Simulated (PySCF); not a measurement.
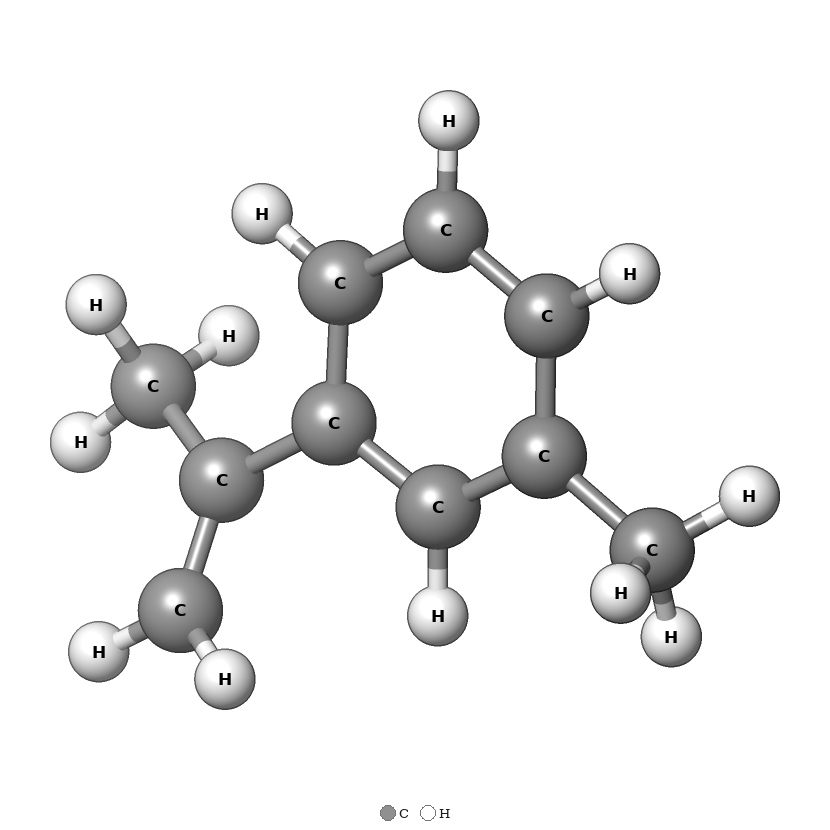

Computed geometry: PBE0-D3(BJ)/def2-SVP optimisation. No frequency run is at hand to confirm it as a minimum. Properties computed with PBE0/pcSseg-1 in cyclohexane (IEF-PCM) (PySCF 2.14.0).

Computed properties:

The species is C₁₀H₁₂ (`C=C(C)c1cccc(C)c1`).
- dipole moment: 0.28 D
- HOMO energy (Kohn–Sham orbital): −6.51 eV
- LUMO energy (Kohn–Sham orbital): −0.84 eV
- HOMO–LUMO gap: 5.67 eV

Time and hardware: the PBE0/pcSseg-1 NMR shielding run behind this (22 atoms in its input) needed 66 s on one thread (processor not recorded).
